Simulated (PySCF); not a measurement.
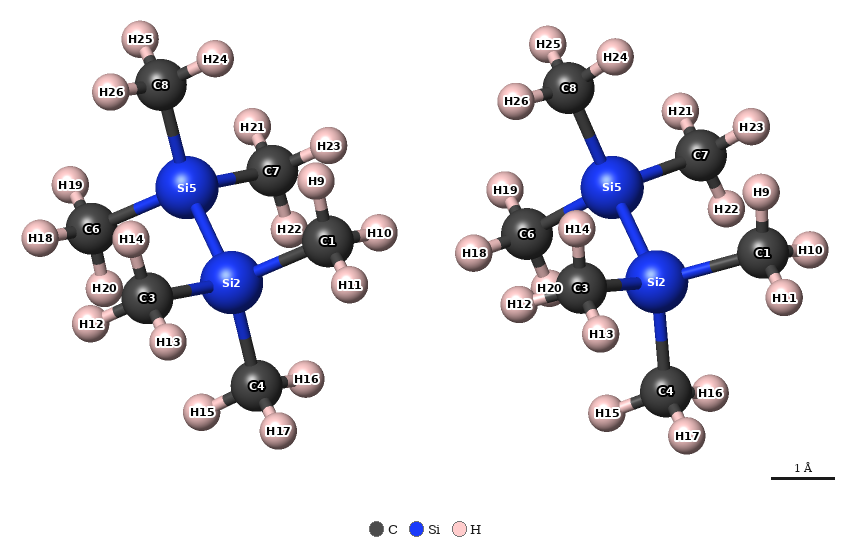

Two geometries of C6H18Si2, drawn at one scale. One is the start of a relaxation, the other its converged end. The picture is a ball-and-stick view, seen from a free direction.

The calculation used PySCF, PBE0-D3(BJ)/def2-SVP geometry optimisation, gas phase. 

Which geometry has the lower energy?

The left one is the relaxed one. The start comes from GFN2-xTB. After 9 geometry steps the energy has fallen by 14.9 kJ/mol. The largest force component goes from 0.99 to 0.0096 eV/Å. The forces were under the threshold at step 3 (counted from 0), but the run went on from there. The largest move after the best rigid fit is that of H12, 0.45 Å. By element the largest moves are H 0.45 Å, C 0.29 Å, Si 0.01 Å. Among the contacts that change: Si2–C3 1.915 → 1.891 Å, C1–Si2 1.915 → 1.891 Å, C1–H10 1.086 → 1.102 Å. Among the angles between lasting bonds that change: C6–Si5–C7 106.8° → 109.1°.

Timing: the PBE0-D3(BJ)/def2-SVP geometry optimisation behind this (26 atoms in its input) took 7.5 min on one thread (processor not recorded).
